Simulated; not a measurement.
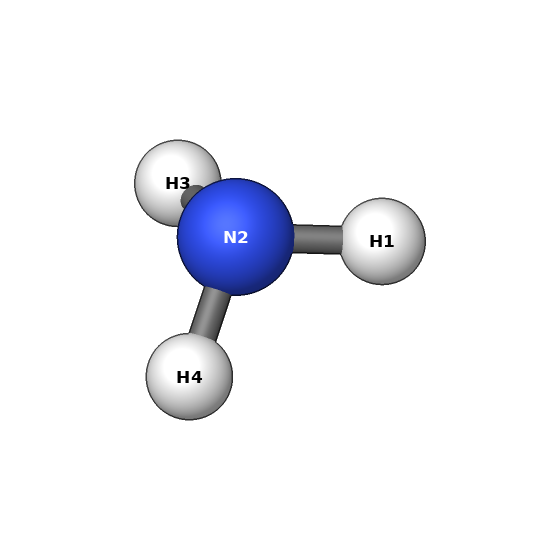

The questions are on Mulliken charges. The geometry was computed by an optimisation with PBE0-D4/def2-TZVP. Level of theory: RKS PBE0-D4/def2-TZVP.

Give the Mulliken charges atom by atom.

| atom | value (e) |
| --- | --- |
| H1 | 0.23 |
| N2 | −0.70 |
| H3 | 0.23 |
| H4 | 0.23 |

Mulliken values depend strongly on the basis set and can even reverse the polarity of a bond.

Time and hardware: the PBE0-D4/def2-TZVP relaxation behind this (4 atoms in its input) took 0.65 s on 4 threads (processor not recorded). The program was a development build.
